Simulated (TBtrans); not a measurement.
# 13 atomic layers of GaSb(001), Sb-terminated, between W(100) leads: one junction, two ways to compute it

The conductance of 13 atomic layers of GaSb(001), Sb-terminated, between W(100) leads, counted for one cell of the surface net, at zero bias, for electrons of each energy, on one geometry (PBE, SIESTA), by DZP basis; SZP basis. SZ, SZP and DZP are atomic-orbital bases of growing size. To fit on one net, parts of the stack are strained in the plane by up to 2.3 %. Spin–orbit coupling is left out. Both spins are treated alike.

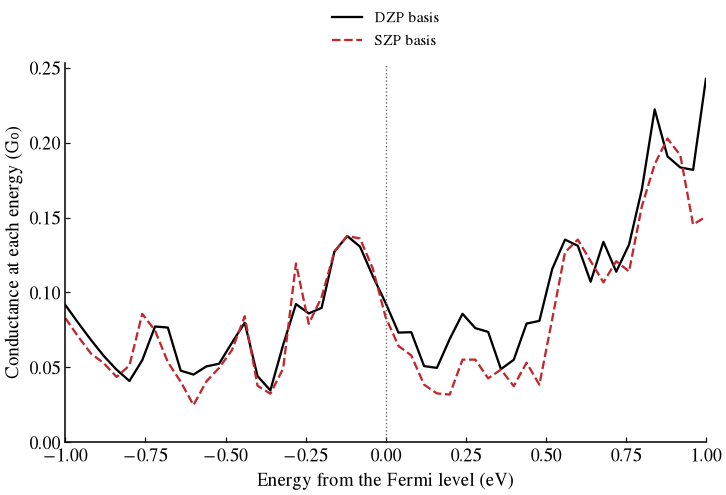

| run | conductance at the Fermi level (G₀ = 2e²/h) |
| --- | --- |
| DZP basis | 0.0929 |
| SZP basis | 0.0835 |

At the Fermi level the conductances lie within 12 % of each other. Over the whole window the curves differ from the first one by 0.02 (root mean square). The largest difference from the first one anywhere in the window is 0.092 G₀. Peaks and dips narrower than the step between energies can be missed or misdrawn. PBE makes the gap of a semiconductor too small, which as a rule lets too much through.

Measured cost of this study's runs, whether or not they are used above (TBtrans, transmission, PBE, Ga6Sb7W26, 39 atoms, k-mesh 6×6×2, transverse mesh 12×12), all on 4 MPI ranks of Arm Neoverse V1, shared host:

| basis | wall time |
| --- | --- |
| DZP | 6.5 min |
| SZP | 2.2 min |

Each time is that of one step. Some steps read the files of earlier runs, which need not all be listed here.
